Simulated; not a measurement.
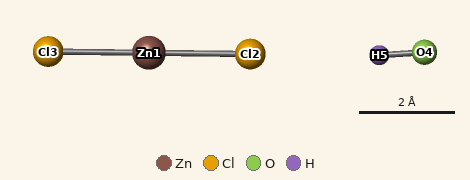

Figure 1. The input geometry (ball-and-stick view, seen on its broad side; atoms are numbered from 1 in the order of the input). Sticks mark near contacts. Bond lengths as drawn: Cl–Zn 2.13 to 2.14 Å and H–O 0.96 Å.

## Nudged elastic band of ZnHCl2O (part 1 of 2)

- system: ZnHCl2O, multiplicity 2
- method: UHF/def2-SVP

The run did not end well. It belongs to a series of runs on one base structure; here: band between the two ends.

## The input
```yaml
crystal:
  periodic: [false, false, false]
  atoms:
    - { symbol: Zn, position_ang: [-0.035447, -0.055202, -0.264174] }
    - { symbol: Cl, position_ang: [-0.113094, -0.176126, 1.8693] }
    - { symbol: Cl, position_ang: [0.040748, 0.063458, -2.385837] }
    - { symbol: O, position_ang: [-0.200444, -0.312161, 5.542513] }
    - { symbol: H, position_ang: [-0.206163, -0.321067, 4.585299] }
magnetization:
  spin_polarized: true
  initial_magnetization: 1
basis:
  gaussian: { orbitals: def2-SVP }
hamiltonian:
  xc: hf
neb:
  order_check: false
  images: 5
  f_tol: 0.03
  max_iterations: 60
  final_atoms:
    - { symbol: Zn, position_ang: [0.68437979, 1.06577117, 0.81827237] }
    - { symbol: Cl, position_ang: [-0.98761518, -1.53808958, 2.7819335] }
    - { symbol: Cl, position_ang: [-0.20065425, -0.31244273, -0.66415615] }
    - { symbol: O, position_ang: [-0.08384366, -0.13056026, 2.75299433] }
    - { symbol: H, position_ang: [0.0733333, 0.1142234, 3.65805695] }
  initial_path:
    images:
      - { positions_ang: [[-0.035447, -0.055202, -0.264174], [-0.113094, -0.176126, 1.8693], [0.040748, 0.063458, -2.385837], [-0.200444, -0.312161, 5.542513], [-0.206163, -0.321067, 4.585299]] }
      - { positions_ang: [[-0.02581652, -0.04020433, -0.17651461], [-0.07467161, -0.11628895, 2.07578392], [0.02236269, 0.03482591, -2.33760756], [-0.13069647, -0.20353947, 5.15457933], [-0.30557809, -0.47589117, 4.63085991]] }
      - { positions_ang: [[-0.01618605, -0.02520666, -0.08885521], [-0.03624922, -0.0564519, 2.28226785], [0.00397738, 0.00619383, -2.28937812], [-0.06094893, -0.09491793, 4.76664566], [-0.40499319, -0.63071534, 4.67642082]] }
      - { positions_ang: [[-0.00655557, -0.01020899, -0.00119582], [0.00217317, 0.00338516, 2.48875177], [-0.01440793, -0.02243826, -2.24114867], [0.0087986, 0.0137036, 4.37871199], [-0.50440828, -0.78553951, 4.72198174]] }
      - { positions_ang: [[0.22375622, 0.34845107, 0.27196024], [-0.32775628, -0.51043976, 2.58647901], [-0.07649004, -0.11910641, -1.7154845], [-0.02208215, -0.03438435, 3.8368061], [-0.31182775, -0.48561854, 4.36734014]] }
      - { positions_ang: [[0.45406801, 0.70711112, 0.54511631], [-0.65768573, -1.02426467, 2.68420626], [-0.13857215, -0.21577457, -1.18982033], [-0.0529629, -0.0824723, 3.29490021], [-0.11924723, -0.18569757, 4.01269855]] }
      - { positions_ang: [[0.68437979, 1.06577117, 0.81827237], [-0.98761518, -1.53808958, 2.7819335], [-0.20065425, -0.31244273, -0.66415615], [-0.08384366, -0.13056026, 2.75299433], [0.0733333, 0.1142234, 3.65805695]] }
```

Launch command:
```bash
dft run input.yaml --threads 2 --pin off --max-ram 3072MiB --backend cpu --events-out ev --progress --plain --runs-dir out
```

## What the program printed
```
Engine: dft, aarch64-unknown-linux-gnu
Functional definition: HF
  exchange = exact_x
  correlation = 0
843 factors; integrals over basis functions are off by at most 4.5e-4 eV
mean field evaluation 1: about -75405.9960 eV, gradient 3.7e1 eV
mean field evaluation 2: about -75406.0020 eV, gradient 3.7e1 eV
mean field evaluation 4: about -75408.5334 eV, gradient 2.7e1 eV
mean field evaluation 8: about -75421.9252 eV, gradient 8.5e0 eV
mean field evaluation 16: about -75422.2801 eV, gradient 1.8e-5 eV
mean field evaluation 32: about -75422.2801 eV, gradient 3.1e-4 eV
mean field evaluation 64: about -75422.2801 eV, gradient 3.5e-4 eV
mean field evaluation 96: about -75415.5209 eV, gradient 5.9e0 eV
mean field evaluation 128: about -75415.0096 eV, gradient 5.4e0 eV
mean field evaluation 160: about -75422.2801 eV, gradient 2.9e-5 eV
mean field -75422.28010595 eV, -2771.7176708360 hartree, gradient 2.4e-11 eV, S^2 0.754579; 3 other end points of the search recorded, 0 dependent functions left out
the calculation of the forces begins
reference -75422.28010595 eV, -2771.7176708360 hartree; 37, 36 occupied and 49, 50 virtual orbitals, 843 factors
846 factors; integrals over basis functions are off by at most 1.1e-3 eV
mean field -75419.35886218 eV, -2771.6103171075 hartree, gradient 2.0e-5 eV, S^2 0.753936; 0 other end points of the search recorded, 0 dependent functions left out
[... from here on the field's lines of each further geometry are left out, up to the last ...]
NEB iter   1: max|band force component| = 6.050e1 eV/Å  barrier→ = 10.9344 eV  barrier← = 8.0131 eV  Δτ_max = 0.2000 Å  (1045 SCF iters)
NEB iter   2: max|band force component| = 1.053e1 eV/Å  barrier→ = 4.5481 eV  barrier← = 1.6269 eV  Δτ_max = 0.1994 Å  (245 SCF iters)
NEB iter   3: max|band force component| = 4.848e0 eV/Å  barrier→ = 3.4680 eV  barrier← = 0.5468 eV  Δτ_max = 0.2000 Å  (242 SCF iters)
NEB iter   4: max|band force component| = 3.023e0 eV/Å  barrier→ = 3.2121 eV  barrier← = 0.2909 eV  Δτ_max = 0.1989 Å  (241 SCF iters)
NEB iter   5: max|band force component| = 2.265e0 eV/Å  barrier→ = 3.0848 eV  barrier← = 0.1636 eV  Δτ_max = 0.2000 Å  (268 SCF iters)
NEB iter   6: max|band force component| = 1.539e0 eV/Å  barrier→ = 3.0537 eV  barrier← = 0.1324 eV  Δτ_max = 0.1976 Å  (267 SCF iters)
NEB iter   7: max|band force component| = 1.190e0 eV/Å  barrier→ = 3.0478 eV  barrier← = 0.1266 eV  Δτ_max = 0.2000 Å  (243 SCF iters)
NEB iter   8: max|band force component| = 8.088e-1 eV/Å  barrier→ = 3.0369 eV  barrier← = 0.1157 eV  Δτ_max = 0.2000 Å  (270 SCF iters)
NEB iter   9: max|band force component| = 3.778e-1 eV/Å  barrier→ = 3.0375 eV  barrier← = 0.1163 eV  CI = image 5  Δτ_max = 0.2000 Å  (341 SCF iters)
NEB iter  10: max|band force component| = 3.663e-1 eV/Å  barrier→ = 3.0492 eV  barrier← = 0.1279 eV  CI = image 5  Δτ_max = 0.2000 Å  (316 SCF iters)
NEB iter  11: max|band force component| = 3.751e-1 eV/Å  barrier→ = 3.0493 eV  barrier← = 0.1281 eV  CI = image 5  Δτ_max = 0.1022 Å  (280 SCF iters)
NEB iter  12: max|band force component| = 2.428e-1 eV/Å  barrier→ = 3.0487 eV  barrier← = 0.1275 eV  CI = image 5  Δτ_max = 0.1008 Å  (308 SCF iters)
NEB iter  13: max|band force component| = 1.369e-1 eV/Å  barrier→ = 3.0485 eV  barrier← = 0.1273 eV  CI = image 5  Δτ_max = 0.1013 Å  (347 SCF iters)
NEB iter  14: max|band force component| = 1.336e-1 eV/Å  barrier→ = 3.0484 eV  barrier← = 0.1272 eV  CI = image 5  Δτ_max = 0.1007 Å  (250 SCF iters)
NEB iter  15: max|band force component| = 1.296e-1 eV/Å  barrier→ = 3.0484 eV  barrier← = 0.1272 eV  CI = image 5  Δτ_max = 0.1003 Å  (300 SCF iters)
NEB iter  16: max|band force component| = 1.551e-1 eV/Å  barrier→ = 3.0484 eV  barrier← = 0.1272 eV  CI = image 5  Δτ_max = 0.1001 Å  (303 SCF iters)
NEB iter  17: max|band force component| = 1.529e-1 eV/Å  barrier→ = 3.0484 eV  barrier← = 0.1272 eV  CI = image 5  Δτ_max = 0.0986 Å  (303 SCF iters)
NEB iter  18: max|band force component| = 9.108e-2 eV/Å  barrier→ = 3.0484 eV  barrier← = 0.1272 eV  CI = image 5  Δτ_max = 0.0989 Å  (303 SCF iters)
NEB iter  19: max|band force component| = 4.976e-2 eV/Å  barrier→ = 3.0484 eV  barrier← = 0.1272 eV  CI = image 5  Δτ_max = 0.1030 Å  (359 SCF iters)
NEB iter  20: max|band force component| = 1.431e-1 eV/Å  barrier→ = 3.0484 eV  barrier← = 0.1272 eV  CI = image 5  Δτ_max = 0.2000 Å  (398 SCF iters)
NEB iter  21: max|band force component| = 3.619e-1 eV/Å  barrier→ = 3.0484 eV  barrier← = 0.1272 eV  CI = image 5  Δτ_max = 0.2000 Å  (313 SCF iters)
NEB iter  22: max|band force component| = 3.154e-1 eV/Å  barrier→ = 3.0484 eV  barrier← = 0.1272 eV  CI = image 5  Δτ_max = 0.1966 Å  (301 SCF iters)
NEB iter  23: max|band force component| = 1.856e-1 eV/Å  barrier→ = 3.0484 eV  barrier← = 0.1272 eV  CI = image 5  Δτ_max = 0.1753 Å  (258 SCF iters)
NEB iter  24: max|band force component| = 1.016e-1 eV/Å  barrier→ = 3.0484 eV  barrier← = 0.1272 eV  CI = image 5  Δτ_max = 0.1985 Å  (272 SCF iters)
NEB iter  25: max|band force component| = 8.625e-2 eV/Å  barrier→ = 3.0484 eV  barrier← = 0.1272 eV  CI = image 5  Δτ_max = 0.0029 Å  (275 SCF iters)
NEB iter  26: max|band force component| = 5.150e-2 eV/Å  barrier→ = 3.0484 eV  barrier← = 0.1272 eV  CI = image 5  Δτ_max = 0.2000 Å  (224 SCF iters)
NEB iter  27: max|band force component| = 4.005e-2 eV/Å  barrier→ = 3.0484 eV  barrier← = 0.1272 eV  CI = image 5  Δτ_max = 0.1278 Å  (260 SCF iters)
NEB iter  28: max|band force component| = 6.283e-2 eV/Å  barrier→ = 3.0484 eV  barrier← = 0.1272 eV  CI = image 5  Δτ_max = 0.0654 Å  (300 SCF iters)
NEB iter  29: max|band force component| = 5.763e-2 eV/Å  barrier→ = 3.0484 eV  barrier← = 0.1272 eV  CI = image 5  Δτ_max = 0.0656 Å  (277 SCF iters)
NEB iter  30: max|band force component| = 6.725e-2 eV/Å  barrier→ = 3.0484 eV  barrier← = 0.1272 eV  CI = image 5  Δτ_max = 0.1309 Å  (361 SCF iters)
NEB iter  31: max|band force component| = 1.647e-1 eV/Å  barrier→ = 3.0484 eV  barrier← = 0.1272 eV  CI = image 5  Δτ_max = 0.0657 Å  (272 SCF iters)
NEB iter  32: max|band force component| = 1.133e-1 eV/Å  barrier→ = 3.0484 eV  barrier← = 0.1272 eV  CI = image 5  Δτ_max = 0.1309 Å  (249 SCF iters)
NEB iter  33: max|band force component| = 1.153e-1 eV/Å  barrier→ = 3.0484 eV  barrier← = 0.1272 eV  CI = image 5  Δτ_max = 0.0651 Å  (297 SCF iters)
NEB iter  34: max|band force component| = 9.832e-2 eV/Å  barrier→ = 3.0484 eV  barrier← = 0.1272 eV  CI = image 5  Δτ_max = 0.1280 Å  (289 SCF iters)
NEB iter  35: max|band force component| = 3.947e-2 eV/Å  barrier→ = 3.0484 eV  barrier← = 0.1272 eV  CI = image 5  Δτ_max = 0.2000 Å  (373 SCF iters)
NEB iter  36: max|band force component| = 1.347e-1 eV/Å  barrier→ = 3.0484 eV  barrier← = 0.1272 eV  CI = image 5  Δτ_max = 0.1016 Å  (452 SCF iters)
NEB iter  37: max|band force component| = 1.139e-1 eV/Å  barrier→ = 3.0484 eV  barrier← = 0.1272 eV  CI = image 5  Δτ_max = 0.1046 Å  (413 SCF iters)
NEB iter  38: max|band force component| = 9.394e-2 eV/Å  barrier→ = 3.0484 eV  barrier← = 0.1272 eV  CI = image 5  Δτ_max = 0.0195 Å  (330 SCF iters)
NEB iter  39: max|band force component| = 9.090e-2 eV/Å  barrier→ = 3.0484 eV  barrier← = 0.1272 eV  CI = image 5  Δτ_max = 0.1775 Å  (313 SCF iters)
NEB iter  40: max|band force component| = 6.750e-2 eV/Å  barrier→ = 3.0484 eV  barrier← = 0.1272 eV  CI = image 5  Δτ_max = 0.1902 Å  (345 SCF iters)
NEB iter  41: max|band force component| = 8.283e-2 eV/Å  barrier→ = 3.0484 eV  barrier← = 0.1272 eV  CI = image 5  Δτ_max = 0.0033 Å  (465 SCF iters)
NEB iter  42: max|band force component| = 8.853e-2 eV/Å  barrier→ = 3.0484 eV  barrier← = 0.1272 eV  CI = image 5  Δτ_max = 0.0031 Å  (308 SCF iters)
NEB iter  43: max|band force component| = 9.160e-2 eV/Å  barrier→ = 3.0484 eV  barrier← = 0.1272 eV  CI = image 5  Δτ_max = 0.0973 Å  (347 SCF iters)
NEB iter  44: max|band force component| = 2.055e-1 eV/Å  barrier→ = 3.0484 eV  barrier← = 0.1272 eV  CI = image 5  Δτ_max = 0.0960 Å  (368 SCF iters)
NEB iter  45: max|band force component| = 7.666e-2 eV/Å  barrier→ = 3.0484 eV  barrier← = 0.1272 eV  CI = image 5  Δτ_max = 0.0193 Å  (259 SCF iters)
NEB iter  46: max|band force component| = 5.723e-2 eV/Å  barrier→ = 3.0484 eV  barrier← = 0.1272 eV  CI = image 5  Δτ_max = 0.0318 Å  (276 SCF iters)
NEB iter  47: max|band force component| = 4.258e-2 eV/Å  barrier→ = 3.0484 eV  barrier← = 0.1272 eV  CI = image 5  Δτ_max = 0.0045 Å  (298 SCF iters)
NEB iter  48: max|band force component| = 4.187e-2 eV/Å  barrier→ = 3.0484 eV  barrier← = 0.1272 eV  CI = image 5  Δτ_max = 0.0025 Å  (237 SCF iters)
NEB iter  49: max|band force component| = 1.200e-1 eV/Å  barrier→ = 3.0484 eV  barrier← = 0.1272 eV  CI = image 5  Δτ_max = 0.0055 Å  (229 SCF iters)
NEB iter  50: max|band force component| = 1.191e-1 eV/Å  barrier→ = 3.0484 eV  barrier← = 0.1272 eV  CI = image 5  Δτ_max = 0.0063 Å  (242 SCF iters)
NEB iter  51: max|band force component| = 1.178e-1 eV/Å  barrier→ = 3.0484 eV  barrier← = 0.1272 eV  CI = image 5  Δτ_max = 0.0058 Å  (237 SCF iters)
NEB iter  52: max|band force component| = 1.167e-1 eV/Å  barrier→ = 3.0484 eV  barrier← = 0.1272 eV  CI = image 5  Δτ_max = 0.0051 Å  (239 SCF iters)
NEB iter  53: max|band force component| = 1.169e-1 eV/Å  barrier→ = 3.0484 eV  barrier← = 0.1272 eV  CI = image 5  Δτ_max = 0.0046 Å  (231 SCF iters)
NEB iter  54: max|band force component| = 1.181e-1 eV/Å  barrier→ = 3.0484 eV  barrier← = 0.1272 eV  CI = image 5  Δτ_max = 0.0044 Å  (233 SCF iters)
NEB iter  55: max|band force component| = 1.198e-1 eV/Å  barrier→ = 3.0484 eV  barrier← = 0.1272 eV  CI = image 5  Δτ_max = 0.0042 Å  (225 SCF iters)
NEB iter  56: max|band force component| = 1.190e-1 eV/Å  barrier→ = 3.0484 eV  barrier← = 0.1272 eV  CI = image 5  Δτ_max = 0.0047 Å  (231 SCF iters)
NEB iter  57: max|band force component| = 1.161e-1 eV/Å  barrier→ = 3.0484 eV  barrier← = 0.1272 eV  CI = image 5  Δτ_max = 0.0043 Å  (233 SCF iters)
NEB iter  58: max|band force component| = 1.164e-1 eV/Å  barrier→ = 3.0484 eV  barrier← = 0.1272 eV  CI = image 5  Δτ_max = 0.0040 Å  (234 SCF iters)
```

The run behind this (5 atoms in its input) lasted 17 min of wall time on 2 threads of Arm Neoverse N1, with a peak memory of 0.37 GiB. The host was shared, so the time is rough. The program was a development build.
